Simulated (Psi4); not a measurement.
# Excited-state calculation of CH₄NSi

- system: CH₄NSi, multiplicity 2
- method: CIS/cc-pCVDZ, UHF (Psi4 1.11)

The geometry comes from this level: GFN2-xTB.

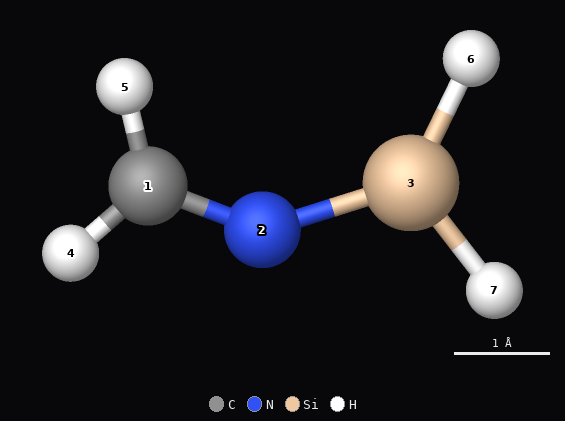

*The structure as given in the input (ball-and-stick view, seen on its broad side; atoms are numbered from 1 in the order of the input).*

Bond lengths as drawn: C–H 1.08 Å, C–N 1.30 Å, H–Si 1.45 to 1.46 Å and N–Si 1.64 Å.

## Input file (input.in)
```
memory 1600 mb

molecule m {
  0 2
  C     -1.243710    -0.210880    -0.669260
  N     -0.016440    -0.432190    -0.308170
  Si     1.178680     0.190460     0.630130
  H     -1.697610    -0.908750    -1.356980
  H     -1.844990     0.624540    -0.331550
  H      1.258060     1.367600     1.486690
  H      2.366000    -0.630770     0.549130
  symmetry c1
}

set {
  basis cc-pCVDZ
  reference uhf
  scf_type df
  tdscf_states 3
  tdscf_tda true
  print 2
  df_scf_guess false
}

energy('td-hf')
```

Launched with:
```bash
psi4 -n 1 input.in input.out
```

## What the program printed
```
Psi4 1.11 release

   => Loading Basis Set <=

    Name: CC-PCVDZ
    Role: ORBITAL
    Keyword: BASIS

         ---------------------------------------------------------
                                   SCF
                              UHF Reference
                        1 Threads,   1525 MiB Core
         ---------------------------------------------------------

  ==> Geometry <==

    Molecular point group: c1
    Full point group: C1

    Geometry (in Angstrom), charge = 0, multiplicity = 2:

       Center              X                  Y                   Z               Mass
    ------------   -----------------  -----------------  -----------------  -----------------
         C           -1.552325915385    -0.162649718522    -0.766355925999    12.000000000000
         N           -0.325055915385    -0.383959718522    -0.405265925999    14.003074004430
         SI           0.870064084615     0.238690281478     0.533034074001    27.976926534650
         H           -2.006225915385    -0.860519718522    -1.454075925999     1.007825032230
         H           -2.153605915385     0.672770281478    -0.428645925999     1.007825032230
         H            0.949444084615     1.415830281478     1.389594074001     1.007825032230
         H            2.057384084615    -0.582539718522     0.452034074001     1.007825032230

  Running in c1 symmetry.

  Rotational constants: A =      2.37700  B =      0.19223  C =      0.17785 [cm^-1]
  Rotational constants: A =  71260.75777  B =   5763.02597  C =   5331.83481 [MHz]
  Nuclear repulsion =   94.134155473035250

  Charge       = 0
  Multiplicity = 2
  Electrons    = 31
  Nalpha       = 16
  Nbeta        = 15

  ==> Algorithm <==

  SCF Algorithm Type is DF.
  DIIS enabled.
  MOM disabled.
  Fractional occupation disabled.
  Guess Type is SAD.
  Energy threshold   = 1.00e-06
  Density threshold  = 1.00e-06
  Integral threshold = 1.00e-12

  ==> Primary Basis <==

  -AO BASIS SET INFORMATION:
    Name                   = CC-PCVDZ
    Blend                  = CC-PCVDZ
    Total number of shells = 39
    Number of primitives   = 121
    Number of AO           = 87
    Number of SO           = 83
    Maximum AM             = 2
    Spherical Harmonics    = TRUE

  -Contraction Scheme:
    Atom   Type   All Primitives // Shells:
   ------ ------ --------------------------
       1     C     18s 5p 1d // 4s 3p 1d
       2     N     18s 5p 1d // 4s 3p 1d
       3    SI     35s 16p 2d // 5s 4p 2d
       4     H     4s 1p // 2s 1p
       5     H     4s 1p // 2s 1p
       6     H     4s 1p // 2s 1p
       7     H     4s 1p // 2s 1p

   => Loading Basis Set <=

    Name: (CC-PCVDZ AUX)
    Role: JKFIT
    Keyword: DF_BASIS_SCF

  ==> Integral Setup <==

  DFHelper Memory: AOs need 0.020 GiB; user supplied 1.118 GiB.
  SCF_SUBTYPE=INCORE selected. In-core MEM_DF algorithm will be used.
  Using in-core AOs.

  ==> MemDFJK: Density-Fitted J/K Matrices <==

    J tasked:                   Yes
    K tasked:                   Yes
    wK tasked:                   No
    Memory [MiB]:              1144
    Algorithm:                 Core
    Schwarz Cutoff:           1E-12
    Mask sparsity (%):       2.7000
    Fitting Condition:        1E-10

   => Auxiliary Basis Set <=

  -AO BASIS SET INFORMATION:
    Name                   = (CC-PCVDZ AUX)
    Blend                  = DEF2-UNIVERSAL-JKFIT
    Total number of shells = 112
    Number of primitives   = 141
    Number of AO           = 417
    Number of SO           = 352
    Maximum AM             = 4
    Spherical Harmonics    = TRUE

  -Contraction Scheme:
    Atom   Type   All Primitives // Shells:
   ------ ------ --------------------------
       1     C     14s 10p 6d 2f 1g // 10s 8p 5d 1f 1g
       2     N     14s 10p 6d 2f 1g // 10s 8p 4d 2f 1g
       3    SI     16s 12p 10d 4f 1g // 13s 11p 9d 4f 1g
       4     H     4s 2p 2d // 2s 2p 2d
       5     H     4s 2p 2d // 2s 2p 2d
       6     H     4s 2p 2d // 2s 2p 2d
       7     H     4s 2p 2d // 2s 2p 2d

  Minimum eigenvalue in the overlap matrix is 8.5311474470E-03.
  Reciprocal condition number of the overlap matrix is 1.9194540535E-03.
    Using symmetric orthogonalization.

  ==> Pre-Iterations <==

  SCF Guess: Superposition of Atomic Densities via on-the-fly atomic UHF (no occupation information).

   -------------------------
    Irrep   Nso     Nmo
   -------------------------
     A         83      83
   -------------------------
    Total      83      83
   -------------------------

  ==> Iterations <==

                           Total Energy        Delta E     RMS |[F,P]|

   @DF-UHF iter SAD:  -382.69362637366419   -3.82694e+02   0.00000e+00
   @DF-UHF iter   1:  -383.38821238657107   -6.94586e-01   5.06459e-03 DIIS/ADIIS
   @DF-UHF iter   2:  -383.44975093108400   -6.15385e-02   3.82935e-03 DIIS/ADIIS
   @DF-UHF iter   3:  -383.49804441654891   -4.82935e-02   6.67529e-04 DIIS/ADIIS
   @DF-UHF iter   4:  -383.50431563782558   -6.27122e-03   4.31267e-04 DIIS/ADIIS
   @DF-UHF iter   5:  -383.50781905180895   -3.50341e-03   2.97942e-04 DIIS/ADIIS
   @DF-UHF iter   6:  -383.51040522204124   -2.58617e-03   1.33686e-04 DIIS/ADIIS
   @DF-UHF iter   7:  -383.51079512874617   -3.89907e-04   5.58128e-05 DIIS
   @DF-UHF iter   8:  -383.51086145158439   -6.63228e-05   3.26100e-05 DIIS
   @DF-UHF iter   9:  -383.51089513504451   -3.36835e-05   1.85121e-05 DIIS
   @DF-UHF iter  10:  -383.51090638797336   -1.12529e-05   6.70800e-06 DIIS
   @DF-UHF iter  11:  -383.51090730104488   -9.13072e-07   2.63721e-06 DIIS
   @DF-UHF iter  12:  -383.51090742897969   -1.27935e-07   6.97961e-07 DIIS
  Energy and wave function converged.

  ==> Post-Iterations <==

   @Spin Contamination Metric:   2.100181470E-01
   @S^2 Expected:                7.500000000E-01
   @S^2 Observed:                9.600181470E-01
   @S   Expected:                5.000000000E-01
   @S   Observed:                5.000000000E-01

    Orbital Energies [Eh]
    ---------------------

    Alpha Occupied:

       1A    -68.793040     2A    -15.550878     3A    -11.287984
       4A     -6.142875     5A     -4.257296     6A     -4.248282
       7A     -4.246649     8A     -1.177403     9A     -0.876693
      10A     -0.716424    11A     -0.636175    12A     -0.592280
      13A     -0.497275    14A     -0.471387    15A     -0.378641
      16A     -0.271206

    Alpha Virtual:

      17A      0.140490    18A      0.143166    19A      0.174175
      20A      0.212978    21A      0.247440    22A      0.300712
      23A      0.354172    24A      0.394253    25A      0.430575
      26A      0.450354    27A      0.488862    28A      0.520355
      29A      0.574385    30A      0.588933    31A      0.624082
      32A      0.696628    33A      0.706506    34A      0.811769
      35A      0.818588    36A      0.893923    37A      0.937023
      38A      0.969205    39A      1.083546    40A      1.154722
      41A      1.197136    42A      1.202426    43A      1.247050
      44A      1.405877    45A      1.421573    46A      1.519775
      47A      1.669409    48A      1.691916    49A      1.724755
      50A      1.730621    51A      1.744008    52A      1.876548
      53A      1.934373    54A      1.953117    55A      1.970595
      56A      2.021984    57A      2.182313    58A      2.261906
      59A      2.362864    60A      2.415436    61A      2.571799
      62A      2.617598    63A      2.695433    64A      2.943980
      65A      3.009120    66A      3.227993    67A      6.941185
      68A      7.185555    69A      7.455224    70A     10.460573
      71A     10.466499    72A     10.468116    73A     10.494707
      74A     10.504861    75A     11.562613    76A     19.954285
      77A     22.544101    78A     23.567524    79A     23.607393
      80A     26.628795    81A     30.603720    82A     30.724112
      83A     31.247724

    Beta Occupied:

       1A    -68.786908     2A    -15.568921     3A    -11.271400
       4A     -6.135277     5A     -4.243624     6A     -4.242037
       7A     -4.233915     8A     -1.200801     9A     -0.848152
      10A     -0.695067    11A     -0.629113    12A     -0.591396
      13A     -0.500831    14A     -0.493889    15A     -0.401105

    Beta Virtual:

      16A      0.076525    17A      0.170710    18A      0.171176
      19A      0.198634    20A      0.222701    21A      0.254638
      22A      0.306774    23A      0.370358    24A      0.402931
      25A      0.440417    26A      0.518562    27A      0.532968
      28A      0.547048    29A      0.582810    30A      0.627505
      31A      0.643948    32A      0.726972    33A      0.786011
      34A      0.811206    35A      0.828224    36A      0.903783
      37A      0.950150    38A      0.978516    39A      1.083651
      40A      1.119272    41A      1.197793    42A      1.216800
      43A      1.240338    44A      1.404380    45A      1.444643
      46A      1.506305    47A      1.671893    48A      1.688641
      49A      1.730096    50A      1.734484    51A      1.755972
      52A      1.879028    53A      1.931025    54A      1.956642
      55A      1.968004    56A      2.029410    57A      2.179937
      58A      2.250135    59A      2.347602    60A      2.407106
      61A      2.572601    62A      2.600053    63A      2.696355
      64A      2.944830    65A      2.997440    66A      3.224733
      67A      6.965930    68A      7.191053    69A      7.460508
      70A     10.464775    71A     10.471511    72A     10.472337
      73A     10.495792    74A     10.506104    75A     11.572812
      76A     19.966563    77A     22.564893    78A     23.571158
      79A     23.611269    80A     26.615717    81A     30.583576
      82A     30.719091    83A     31.243412

    Final Occupation by Irrep:
              A
    DOCC [    15 ]
    SOCC [     1 ]
    NA   [    16 ]
    NB   [    15 ]

  @DF-UHF Final Energy:  -383.51090742897969

   => Energetics <=

    Nuclear Repulsion Energy =             94.1341554730352499
    One-Electron Energy =                -715.3031794051403267
    Two-Electron Energy =                 237.6581165031254272
    Total Energy =                       -383.5109074289796922

  UHF NO Occupations:
  HONO-2 :   14  A 1.9947265
  HONO-1 :   15  A 1.8996155
  HONO-0 :   16  A 1.0000000
  LUNO+0 :   17  A 0.1003845
  LUNO+1 :   18  A 0.0052735
  LUNO+2 :   19  A 0.0016445
  LUNO+3 :   20  A 0.0010991

Computation Completed

Properties will be evaluated at   0.000000,   0.000000,   0.000000 [a0]

Properties computed using the SCF density matrix

 Multipole Moments:

 ------------------------------------------------------------------------------------
     Multipole            Electronic (a.u.)      Nuclear  (a.u.)        Total (a.u.)
 ------------------------------------------------------------------------------------

 L = 1.  Multiply by 2.5417464519 to convert [e a0] to [Debye]
 Dipole X            :          0.7038086           -1.0609931           -0.3571845
 Dipole Y            :         -0.2084431            0.6114941            0.4030510
 Dipole Z            :          0.1567635           -0.0257262            0.1310373
 Magnitude           :                                                    0.5542578

 ------------------------------------------------------------------------------------

	total time  =          2 seconds =       0.03 minutes

******************************************************************************************
**********                               WARNING                                **********
**********       The names of excited state variables changed between 1.5       **********
**********     and 1.6. For a quick solution, remove the symmetry specifier     **********
**********   from the variable name. For full details, see 'Notes on Psivars'   **********
**********                        in the documentation.                         **********
******************************************************************************************

         ---------------------------------------------------------
                         TDSCF excitation energies
         ---------------------------------------------------------

  ==> Options <==

     Residual threshold  : 1.0000e-04
     Initial guess       : denominators
     Reference           : UHF
     Solver type         : TDA (Davidson)

  ==> Requested Excitations <==

      3 singlet states with A symmetry

  ==> Seeking the lowest 3 singlet states with A symmetry

                         Generalized Davidson Solver

  ==> Options <==

    Max number of iterations        = 60
    Eigenvector tolerance           = 1.0000e-04
    Max number of expansion vectors = 600

  => Iterations <=
                           Max[D[value]]     Max[|R|]   # vectors
  DavidsonSolver iter   1:   1.84075e-01  1.41197e-01     12
  DavidsonSolver iter   2:   3.69693e-02  4.48856e-02     15
  DavidsonSolver iter   3:   1.62948e-03  1.64288e-02     18
  DavidsonSolver iter   4:   4.10460e-04  1.03219e-02     21
  DavidsonSolver iter   5:   1.28942e-04  4.55342e-03     24
  DavidsonSolver iter   6:   2.24993e-05  1.72334e-03     27
  DavidsonSolver iter   7:   2.90101e-06  8.89600e-04     30
  DavidsonSolver iter   8:   2.89302e-07  2.67043e-04     33
  DavidsonSolver iter   9:   1.90330e-08  6.96651e-05     35      Converged

******************************************************************************************
**********                               WARNING                                **********
**********  Length-gauge rotatory strengths are **NOT** gauge-origin invariant  **********
******************************************************************************************

                                    Excitation Energy         Total Energy        Oscillator Strength             Rotatory Strength
     #   Sym: GS->ES (Trans)        au              eV              au          au (length)    au (velocity)    au (length)    au (velocity)
    ---- -------------------- --------------- --------------- --------------- --------------- --------------- --------------- ---------------
     1        A->A (1 A)       0.13743         3.73956        -383.37348       0.0016          0.0000          0.0040          0.0020
     2        A->A (1 A)       0.16440         4.47364        -383.34650       0.0610          0.0024          0.0002         -0.0004
     3        A->A (1 A)       0.17154         4.66793        -383.33936       0.2089          0.0585         -0.0039         -0.0015

Contributing excitations
Only contributions with abs(coeff) > 1.00e-01 will be printed:

Excited State    1 (1 A):   0.13743 au   331.55 nm f = 0.0016
Alpha orbitals:
  Sums of squares: Xssq =  9.804282e-01
     11a (a) ->  18a (a)    0.146196 ( 2.137%)
     13a (a) ->  18a (a)    0.131830 ( 1.738%)
     15a (a) ->  18a (a)   -0.941744 (88.688%)
Beta orbitals:
  Sums of squares: Xssq =  1.957176e-02
     15a (b) ->  18a (b)   -0.123862 ( 1.534%)

Excited State    2 (1 A):   0.16440 au   277.14 nm f = 0.0610
Alpha orbitals:
  Sums of squares: Xssq =  9.743074e-01
     14a (a) ->  17a (a)   -0.104169 ( 1.085%)
     16a (a) ->  17a (a)    0.964610 (93.047%)
Beta orbitals:
  Sums of squares: Xssq =  2.569260e-02

Excited State    3 (1 A):   0.17154 au   265.61 nm f = 0.2089
Alpha orbitals:
  Sums of squares: Xssq =  9.696239e-01
     14a (a) ->  18a (a)   -0.104451 ( 1.091%)
     16a (a) ->  18a (a)   -0.966671 (93.445%)
Beta orbitals:
  Sums of squares: Xssq =  3.037610e-02
     14a (b) ->  16a (b)    0.125204 ( 1.568%)

******************************************************************************************
**********                               WARNING                                **********
**********       The names of excited state variables changed between 1.5       **********
**********     and 1.6. For a quick solution, remove the symmetry specifier     **********
**********   from the variable name. For full details, see 'Notes on Psivars'   **********
**********                        in the documentation.                         **********
******************************************************************************************

    Psi4 run time: 0:00:02.16
```

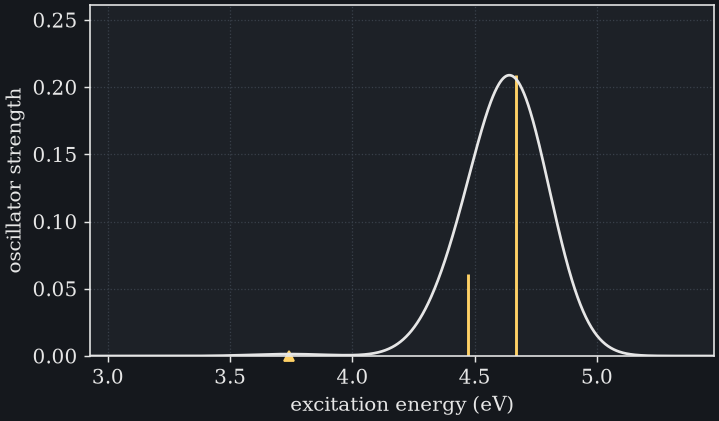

*Computed excitations as sticks (degenerate states added up, dark ones marked on the axis), with a Gaussian envelope of 0.35 eV full width at half maximum, scaled to the tallest.*

Of the 3 states the lowest lies at 3.74 eV (f = 0.002); the strongest line is at 4.67 eV, or 266 nm (f = 0.209).

## Summary

- outcome: converged
- total energy: −383.510907 hartree
- basis functions: 83
- ⟨S²⟩: 0.960
- lowest excitation: 3.74 eV
- hardware: 1 thread of Intel Xeon (Sapphire Rapids), 64 GiB of memory available, shared host
- wall time: 3.3 s
- peak memory: 0.28 GiB

## Notes

Settings noted for this run: print set to 2; df_scf_guess set to false. Also noted for this run: spin contaminated. ⟨S²⟩ is 0.96 against 0.75 for a pure state: the solution is spin-contaminated.
